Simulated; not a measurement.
# Si on the Cu(111) surface

Si atoms on one face of a Cu(111) slab of four planes, one for every four atoms of the outermost plane. The atoms were relaxed with PBE. Deeper planes are drawn paler.

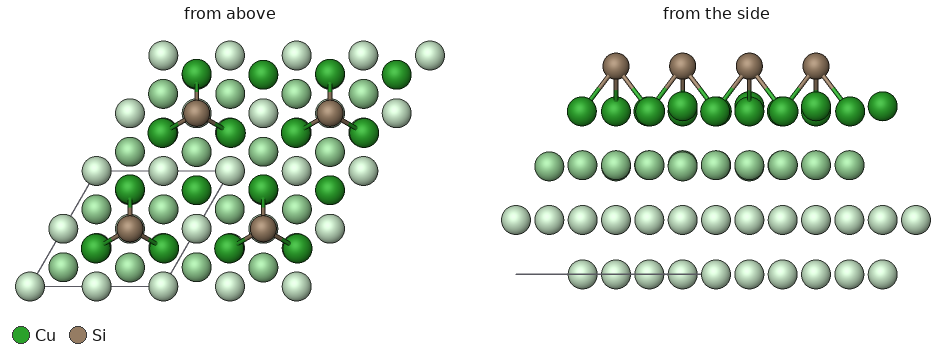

Each Si sits in a hollow between three atoms, 1.68 Å above the outermost plane of Cu, with Si–Cu distances of 2.30 Å. No atom of the second plane lies below it, which makes it the fcc hollow. Whether another site would be lower in energy isn't told by this run.

Run time: 3 min on 4 threads of Arm Neoverse V1, shared host (relaxation of atoms and DOS, PBE, Cu16Si, 17 atoms, k-mesh 6×6×1, cutoff 420 eV).
